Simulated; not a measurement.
# Run report: C$_{3}$H$_{5}$Al, molecular dynamics (part 1 of 3)

- system: C$_{3}$H$_{5}$Al
- method: RKS PBE-D4/def2-SVP

It belongs to a series of runs on one base structure; here: dynamics from the start. Figures and captions count atoms from 1; the log counts them from 0 in places.

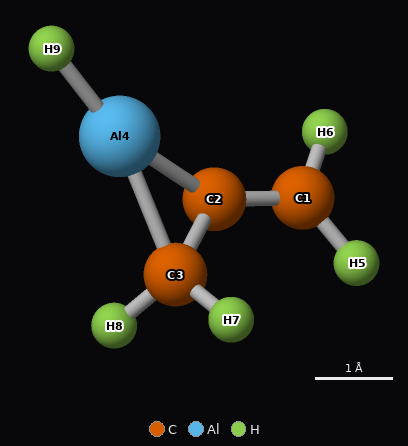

Fig. 1: The input geometry (ball-and-stick view, seen at a tilt; atoms are numbered from 1 in the order of the input). Sticks mark near contacts.

Input:
```yaml
crystal:
  periodic: [false, false, false]
  atoms:
    - { symbol: C, position_ang: [-0.124277, 1.19127, -1.132393] }
    - { symbol: C, position_ang: [-0.314951, 0.230551, -0.207964] }
    - { symbol: C, position_ang: [0.509367, -1.027623, 0.105832] }
    - { symbol: Al, position_ang: [-0.532379, -0.31321, 1.600719] }
    - { symbol: H, position_ang: [0.633706, 1.089444, -1.935818] }
    - { symbol: H, position_ang: [-0.720247, 2.120021, -1.13316] }
    - { symbol: H, position_ang: [1.586979, -1.05206, -0.159086] }
    - { symbol: H, position_ang: [0.011514, -1.962725, -0.243007] }
    - { symbol: H, position_ang: [-1.049712, -0.275669, 3.104867] }
basis:
  gaussian: { orbitals: def2-SVP }
hamiltonian:
  xc: pbe
  dispersion: d4
md:
  timestep: 0.5
  n_steps: 150
  ensemble: nvt_langevin
  temperature: 500.0
  initial_velocities: maxwell_boltzmann
  seed: 497716
  friction: 0.05
scf:
  lower_state_search: "off"
```

Run on 1 thread of Arm Neoverse V2, 24 GiB of memory available, shared host.

Run as:
```bash
dft run input.yaml --threads 1 --pin off --max-ram 2048MiB --backend cpu --events-out ev --progress --plain --runs-dir out
```

What the program printed:
```
Engine: dft, aarch64-unknown-linux-gnu
Functional definition: PBE
  parameter kappa = 0.804
  parameter beta = 0.06672455060314922
  exchange = pbe_x(kappa = kappa, mu = beta*pi^2/3)
  correlation = pbe_c(beta = beta)
these checks for a lower state are left out or cut short: stability, starts, cluster_reference, orbital_swaps, neighbouring_geometries, increment
957 factors; their error is unknown
mean field evaluation 1: about -9760.5045 eV, gradient 6.7e1 eV
mean field evaluation 2: about -9653.8312 eV, gradient 1.7e2 eV
mean field evaluation 4: about -9772.4216 eV, gradient 2.4e1 eV
mean field evaluation 8: about -9774.1341 eV, gradient 2.1e-1 eV
mean field evaluation 16: about -9774.0832 eV, gradient 2.1e-3 eV
mean field -9774.08318519 eV, -359.1909319442 hartree, gradient 2.3e-6 eV, S^2 0.000000; 0 other end points of the search recorded, 0 dependent functions left out
the calculation of the forces begins
reference -9774.08322271 eV, -359.1909333230 hartree; 18, 18 occupied and 67, 67 virtual orbitals, 957 factors
md step     0: t =     0.00 fs  T =   444.4 K  F+E_penalty+E_count = -9774.24549653 eV  E_kin = 0.517040 eV  (19 SCF iters)
these checks for a lower state are left out or cut short: stability, starts, cluster_reference, orbital_swaps, neighbouring_geometries, increment
957 factors; their error is unknown
mean field -9774.07215684 eV, -359.1905266597 hartree, gradient 2.4e-6 eV, S^2 0.000000; 0 other end points of the search recorded, 0 dependent functions left out
the calculation of the forces begins
reference -9774.07219433 eV, -359.1905280376 hartree; 18, 18 occupied and 67, 67 virtual orbitals, 957 factors
md step     1: t =     0.50 fs  T =   394.1 K  F+E_penalty+E_count = -9774.23446626 eV  E_kin = 0.458505 eV  (21 SCF iters, 3 dispersion substeps)
[... from here on the SCF iterations and repeated set-up lines of each step are left out, up to the last step ...]
md step     2: t =     1.00 fs  T =   344.0 K  F+E_penalty+E_count = -9774.20826475 eV  E_kin = 0.400216 eV  (22 SCF iters, 3 dispersion substeps)
md step     3: t =     1.50 fs  T =   323.2 K  F+E_penalty+E_count = -9774.17496559 eV  E_kin = 0.376022 eV  (22 SCF iters, 3 dispersion substeps)
md step     4: t =     2.00 fs  T =   305.2 K  F+E_penalty+E_count = -9774.13599905 eV  E_kin = 0.355075 eV  (22 SCF iters, 3 dispersion substeps)
md step     5: t =     2.50 fs  T =   313.1 K  F+E_penalty+E_count = -9774.09758625 eV  E_kin = 0.364226 eV  (21 SCF iters, 3 dispersion substeps)
md step     6: t =     3.00 fs  T =   295.6 K  F+E_penalty+E_count = -9774.07216681 eV  E_kin = 0.343911 eV  (22 SCF iters, 3 dispersion substeps)
md step     7: t =     3.50 fs  T =   300.4 K  F+E_penalty+E_count = -9774.05913093 eV  E_kin = 0.349480 eV  (22 SCF iters, 3 dispersion substeps)
md step     8: t =     4.00 fs  T =   351.2 K  F+E_penalty+E_count = -9774.05788166 eV  E_kin = 0.408596 eV  (22 SCF iters, 3 dispersion substeps)
md step     9: t =     4.50 fs  T =   374.2 K  F+E_penalty+E_count = -9774.06026097 eV  E_kin = 0.435355 eV  (22 SCF iters, 3 dispersion substeps)
md step    10: t =     5.00 fs  T =   299.9 K  F+E_penalty+E_count = -9774.05707436 eV  E_kin = 0.348908 eV  (22 SCF iters, 3 dispersion substeps)
md step    11: t =     5.50 fs  T =   289.0 K  F+E_penalty+E_count = -9774.05170807 eV  E_kin = 0.336191 eV  (22 SCF iters, 3 dispersion substeps)
md step    12: t =     6.00 fs  T =   261.2 K  F+E_penalty+E_count = -9774.04460978 eV  E_kin = 0.303879 eV  (22 SCF iters, 3 dispersion substeps)
md step    13: t =     6.50 fs  T =   293.2 K  F+E_penalty+E_count = -9774.03675490 eV  E_kin = 0.341105 eV  (22 SCF iters, 3 dispersion substeps)
md step    14: t =     7.00 fs  T =   294.9 K  F+E_penalty+E_count = -9774.02720833 eV  E_kin = 0.343045 eV  (22 SCF iters, 3 dispersion substeps)
md step    15: t =     7.50 fs  T =   330.7 K  F+E_penalty+E_count = -9774.01666286 eV  E_kin = 0.384688 eV  (22 SCF iters, 3 dispersion substeps)
md step    16: t =     8.00 fs  T =   324.8 K  F+E_penalty+E_count = -9774.01034182 eV  E_kin = 0.377850 eV  (22 SCF iters, 3 dispersion substeps)
md step    17: t =     8.50 fs  T =   329.6 K  F+E_penalty+E_count = -9774.00650623 eV  E_kin = 0.383408 eV  (21 SCF iters, 3 dispersion substeps)
md step    18: t =     9.00 fs  T =   328.1 K  F+E_penalty+E_count = -9774.00094981 eV  E_kin = 0.381730 eV  (21 SCF iters, 3 dispersion substeps)
md step    19: t =     9.50 fs  T =   317.4 K  F+E_penalty+E_count = -9774.00295877 eV  E_kin = 0.369297 eV  (22 SCF iters, 3 dispersion substeps)
md step    20: t =    10.00 fs  T =   375.7 K  F+E_penalty+E_count = -9774.01338857 eV  E_kin = 0.437058 eV  (21 SCF iters, 3 dispersion substeps)
md step    21: t =    10.50 fs  T =   410.5 K  F+E_penalty+E_count = -9774.02028019 eV  E_kin = 0.477603 eV  (21 SCF iters, 3 dispersion substeps)
md step    22: t =    11.00 fs  T =   411.8 K  F+E_penalty+E_count = -9774.02231822 eV  E_kin = 0.479119 eV  (21 SCF iters, 3 dispersion substeps)
md step    23: t =    11.50 fs  T =   412.1 K  F+E_penalty+E_count = -9774.02175356 eV  E_kin = 0.479355 eV  (22 SCF iters, 3 dispersion substeps)
md step    24: t =    12.00 fs  T =   341.1 K  F+E_penalty+E_count = -9774.01871748 eV  E_kin = 0.396772 eV  (21 SCF iters, 3 dispersion substeps)
md step    25: t =    12.50 fs  T =   318.5 K  F+E_penalty+E_count = -9774.01484985 eV  E_kin = 0.370579 eV  (22 SCF iters, 3 dispersion substeps)
md step    26: t =    13.00 fs  T =   347.7 K  F+E_penalty+E_count = -9774.01023410 eV  E_kin = 0.404525 eV  (22 SCF iters, 3 dispersion substeps)
md step    27: t =    13.50 fs  T =   335.2 K  F+E_penalty+E_count = -9774.00286181 eV  E_kin = 0.389908 eV  (22 SCF iters, 3 dispersion substeps)
md step    28: t =    14.00 fs  T =   338.8 K  F+E_penalty+E_count = -9773.99015721 eV  E_kin = 0.394187 eV  (22 SCF iters, 3 dispersion substeps)
md step    29: t =    14.50 fs  T =   373.8 K  F+E_penalty+E_count = -9773.96604174 eV  E_kin = 0.434854 eV  (22 SCF iters, 3 dispersion substeps)
md step    30: t =    15.00 fs  T =   329.3 K  F+E_penalty+E_count = -9773.93190995 eV  E_kin = 0.383030 eV  (22 SCF iters, 3 dispersion substeps)
md step    31: t =    15.50 fs  T =   303.4 K  F+E_penalty+E_count = -9773.89554309 eV  E_kin = 0.352988 eV  (22 SCF iters, 3 dispersion substeps)
md step    32: t =    16.00 fs  T =   281.8 K  F+E_penalty+E_count = -9773.86349735 eV  E_kin = 0.327852 eV  (22 SCF iters, 3 dispersion substeps)
md step    33: t =    16.50 fs  T =   282.0 K  F+E_penalty+E_count = -9773.83908462 eV  E_kin = 0.328064 eV  (22 SCF iters, 3 dispersion substeps)
md step    34: t =    17.00 fs  T =   262.4 K  F+E_penalty+E_count = -9773.82585533 eV  E_kin = 0.305310 eV  (22 SCF iters, 3 dispersion substeps)
md step    35: t =    17.50 fs  T =   247.6 K  F+E_penalty+E_count = -9773.82714135 eV  E_kin = 0.288009 eV  (22 SCF iters, 3 dispersion substeps)
md step    36: t =    18.00 fs  T =   253.3 K  F+E_penalty+E_count = -9773.83932504 eV  E_kin = 0.294674 eV  (22 SCF iters, 3 dispersion substeps)
md step    37: t =    18.50 fs  T =   284.6 K  F+E_penalty+E_count = -9773.86000128 eV  E_kin = 0.331143 eV  (22 SCF iters, 3 dispersion substeps)
md step    38: t =    19.00 fs  T =   316.6 K  F+E_penalty+E_count = -9773.88491519 eV  E_kin = 0.368371 eV  (22 SCF iters, 3 dispersion substeps)
md step    39: t =    19.50 fs  T =   323.5 K  F+E_penalty+E_count = -9773.90344481 eV  E_kin = 0.376327 eV  (22 SCF iters, 3 dispersion substeps)
md step    40: t =    20.00 fs  T =   387.4 K  F+E_penalty+E_count = -9773.90967557 eV  E_kin = 0.450736 eV  (22 SCF iters, 3 dispersion substeps)
md step    41: t =    20.50 fs  T =   390.5 K  F+E_penalty+E_count = -9773.89892522 eV  E_kin = 0.454242 eV  (22 SCF iters, 3 dispersion substeps)
md step    42: t =    21.00 fs  T =   380.4 K  F+E_penalty+E_count = -9773.87087948 eV  E_kin = 0.442500 eV  (22 SCF iters, 3 dispersion substeps)
md step    43: t =    21.50 fs  T =   325.6 K  F+E_penalty+E_count = -9773.84034370 eV  E_kin = 0.378733 eV  (22 SCF iters, 3 dispersion substeps)
md step    44: t =    22.00 fs  T =   326.8 K  F+E_penalty+E_count = -9773.81873033 eV  E_kin = 0.380173 eV  (22 SCF iters, 3 dispersion substeps)
md step    45: t =    22.50 fs  T =   331.2 K  F+E_penalty+E_count = -9773.80832201 eV  E_kin = 0.385326 eV  (22 SCF iters, 3 dispersion substeps)
md step    46: t =    23.00 fs  T =   422.1 K  F+E_penalty+E_count = -9773.81600678 eV  E_kin = 0.491084 eV  (22 SCF iters, 3 dispersion substeps)
md step    47: t =    23.50 fs  T =   386.1 K  F+E_penalty+E_count = -9773.84510800 eV  E_kin = 0.449171 eV  (21 SCF iters, 3 dispersion substeps)
md step    48: t =    24.00 fs  T =   417.0 K  F+E_penalty+E_count = -9773.90214813 eV  E_kin = 0.485142 eV  (22 SCF iters, 3 dispersion substeps)
md step    49: t =    24.50 fs  T =   439.8 K  F+E_penalty+E_count = -9773.97212005 eV  E_kin = 0.511646 eV  (22 SCF iters, 3 dispersion substeps)
md step    50: t =    25.00 fs  T =   460.6 K  F+E_penalty+E_count = -9774.03953496 eV  E_kin = 0.535778 eV  (22 SCF iters, 3 dispersion substeps)
md step    51: t =    25.50 fs  T =   482.4 K  F+E_penalty+E_count = -9774.08836830 eV  E_kin = 0.561198 eV  (22 SCF iters, 3 dispersion substeps)
md step    52: t =    26.00 fs  T =   442.2 K  F+E_penalty+E_count = -9774.10501883 eV  E_kin = 0.514420 eV  (22 SCF iters, 3 dispersion substeps)
md step    53: t =    26.50 fs  T =   455.6 K  F+E_penalty+E_count = -9774.09997397 eV  E_kin = 0.529974 eV  (22 SCF iters, 3 dispersion substeps)
md step    54: t =    27.00 fs  T =   504.4 K  F+E_penalty+E_count = -9774.08322188 eV  E_kin = 0.586836 eV  (22 SCF iters, 3 dispersion substeps)
md step    55: t =    27.50 fs  T =   484.8 K  F+E_penalty+E_count = -9774.05416700 eV  E_kin = 0.564018 eV  (22 SCF iters, 3 dispersion substeps)
md step    56: t =    28.00 fs  T =   413.7 K  F+E_penalty+E_count = -9774.02179992 eV  E_kin = 0.481245 eV  (22 SCF iters, 3 dispersion substeps)
md step    57: t =    28.50 fs  T =   369.1 K  F+E_penalty+E_count = -9773.99857989 eV  E_kin = 0.429349 eV  (22 SCF iters, 3 dispersion substeps)
md step    58: t =    29.00 fs  T =   381.9 K  F+E_penalty+E_count = -9773.99940141 eV  E_kin = 0.444243 eV  (22 SCF iters, 3 dispersion substeps)
md step    59: t =    29.50 fs  T =   384.5 K  F+E_penalty+E_count = -9774.02149724 eV  E_kin = 0.447282 eV  (21 SCF iters, 3 dispersion substeps)
md step    60: t =    30.00 fs  T =   389.7 K  F+E_penalty+E_count = -9774.05065873 eV  E_kin = 0.453373 eV  (22 SCF iters, 3 dispersion substeps)
md step    61: t =    30.50 fs  T =   445.2 K  F+E_penalty+E_count = -9774.07496318 eV  E_kin = 0.517919 eV  (22 SCF iters, 3 dispersion substeps)
md step    62: t =    31.00 fs  T =   552.5 K  F+E_penalty+E_count = -9774.08206836 eV  E_kin = 0.642728 eV  (22 SCF iters, 3 dispersion substeps)
md step    63: t =    31.50 fs  T =   627.6 K  F+E_penalty+E_count = -9774.06410964 eV  E_kin = 0.730068 eV  (21 SCF iters, 3 dispersion substeps)
md step    64: t =    32.00 fs  T =   549.8 K  F+E_penalty+E_count = -9774.02688904 eV  E_kin = 0.639656 eV  (21 SCF iters, 3 dispersion substeps)
md step    65: t =    32.50 fs  T =   480.1 K  F+E_penalty+E_count = -9773.98283967 eV  E_kin = 0.558539 eV  (21 SCF iters, 3 dispersion substeps)
md step    66: t =    33.00 fs  T =   474.3 K  F+E_penalty+E_count = -9773.93611699 eV  E_kin = 0.551722 eV  (21 SCF iters, 3 dispersion substeps)
md step    67: t =    33.50 fs  T =   454.2 K  F+E_penalty+E_count = -9773.89627803 eV  E_kin = 0.528427 eV  (21 SCF iters, 3 dispersion substeps)
md step    68: t =    34.00 fs  T =   440.3 K  F+E_penalty+E_count = -9773.87325147 eV  E_kin = 0.512206 eV  (21 SCF iters, 3 dispersion substeps)
md step    69: t =    34.50 fs  T =   364.6 K  F+E_penalty+E_count = -9773.86414723 eV  E_kin = 0.424136 eV  (21 SCF iters, 3 dispersion substeps)
md step    70: t =    35.00 fs  T =   336.2 K  F+E_penalty+E_count = -9773.87372918 eV  E_kin = 0.391148 eV  (22 SCF iters, 3 dispersion substeps)
md step    71: t =    35.50 fs  T =   345.4 K  F+E_penalty+E_count = -9773.89767821 eV  E_kin = 0.401778 eV  (22 SCF iters, 3 dispersion substeps)
md step    72: t =    36.00 fs  T =   431.0 K  F+E_penalty+E_count = -9773.93029991 eV  E_kin = 0.501423 eV  (22 SCF iters, 3 dispersion substeps)
md step    73: t =    36.50 fs  T =   457.1 K  F+E_penalty+E_count = -9773.95863225 eV  E_kin = 0.531740 eV  (22 SCF iters, 3 dispersion substeps)
md step    74: t =    37.00 fs  T =   503.5 K  F+E_penalty+E_count = -9773.97565135 eV  E_kin = 0.585759 eV  (22 SCF iters, 3 dispersion substeps)
md step    75: t =    37.50 fs  T =   499.6 K  F+E_penalty+E_count = -9773.97797233 eV  E_kin = 0.581240 eV  (22 SCF iters, 3 dispersion substeps)
md step    76: t =    38.00 fs  T =   527.1 K  F+E_penalty+E_count = -9773.96982634 eV  E_kin = 0.613209 eV  (22 SCF iters, 3 dispersion substeps)
md step    77: t =    38.50 fs  T =   523.8 K  F+E_penalty+E_count = -9773.94874209 eV  E_kin = 0.609391 eV  (22 SCF iters, 3 dispersion substeps)
md step    78: t =    39.00 fs  T =   465.9 K  F+E_penalty+E_count = -9773.91934251 eV  E_kin = 0.541954 eV  (22 SCF iters, 3 dispersion substeps)
md step    79: t =    39.50 fs  T =   407.3 K  F+E_penalty+E_count = -9773.89389220 eV  E_kin = 0.473798 eV  (22 SCF iters, 3 dispersion substeps)
md step    80: t =    40.00 fs  T =   433.2 K  F+E_penalty+E_count = -9773.87968662 eV  E_kin = 0.503966 eV  (22 SCF iters, 3 dispersion substeps)
md step    81: t =    40.50 fs  T =   496.6 K  F+E_penalty+E_count = -9773.87784102 eV  E_kin = 0.577674 eV  (22 SCF iters, 3 dispersion substeps)
md step    82: t =    41.00 fs  T =   591.5 K  F+E_penalty+E_count = -9773.87590459 eV  E_kin = 0.688058 eV  (22 SCF iters, 3 dispersion substeps)
md step    83: t =    41.50 fs  T =   597.0 K  F+E_penalty+E_count = -9773.87449817 eV  E_kin = 0.694527 eV  (22 SCF iters, 3 dispersion substeps)
md step    84: t =    42.00 fs  T =   554.2 K  F+E_penalty+E_count = -9773.88263769 eV  E_kin = 0.644738 eV  (22 SCF iters, 3 dispersion substeps)
md step    85: t =    42.50 fs  T =   578.6 K  F+E_penalty+E_count = -9773.89842091 eV  E_kin = 0.673151 eV  (22 SCF iters, 3 dispersion substeps)
md step    86: t =    43.00 fs  T =   579.0 K  F+E_penalty+E_count = -9773.91383901 eV  E_kin = 0.673590 eV  (22 SCF iters, 3 dispersion substeps)
md step    87: t =    43.50 fs  T =   576.3 K  F+E_penalty+E_count = -9773.92258949 eV  E_kin = 0.670442 eV  (22 SCF iters, 3 dispersion substeps)
md step    88: t =    44.00 fs  T =   584.2 K  F+E_penalty+E_count = -9773.91819270 eV  E_kin = 0.679611 eV  (22 SCF iters, 3 dispersion substeps)
md step    89: t =    44.50 fs  T =   607.4 K  F+E_penalty+E_count = -9773.90029250 eV  E_kin = 0.706647 eV  (22 SCF iters, 3 dispersion substeps)
md step    90: t =    45.00 fs  T =   574.0 K  F+E_penalty+E_count = -9773.88503669 eV  E_kin = 0.667762 eV  (22 SCF iters, 3 dispersion substeps)
```

Timing: the PBE-D4/def2-SVP dynamics run behind this (9 atoms in its input) needed 3.2 min on one thread of Arm Neoverse V2. The machine was shared, and the program was a development build.
